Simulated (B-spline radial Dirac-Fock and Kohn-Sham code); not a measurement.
Neutral protactinium, N5 (4d5/2) edge at 708.0 eV. Level of theory: first Born approximation, a Dirac–Hartree–Slater potential with a Latter tail, continuum alone (no white lines); calculated with a radial B-spline solver.

What should this plot look like? The generalised oscillator strength of one subshell against momentum transfer, at the energies in the key.

At 200 eV above the edge the optical limit (small q) is 3.29 keV⁻¹; the strength rises to 4.43 keV⁻¹ at q ≈ 3.3 bohr⁻¹ and has dropped to half near q ≈ 7.2 bohr⁻¹. At 6 eV above the edge the optical limit is 2.18 keV⁻¹.

Here it is:

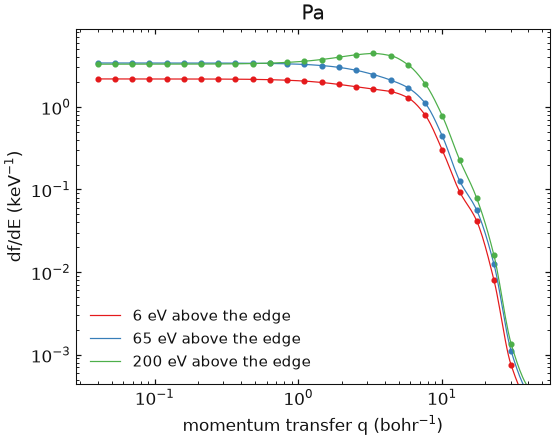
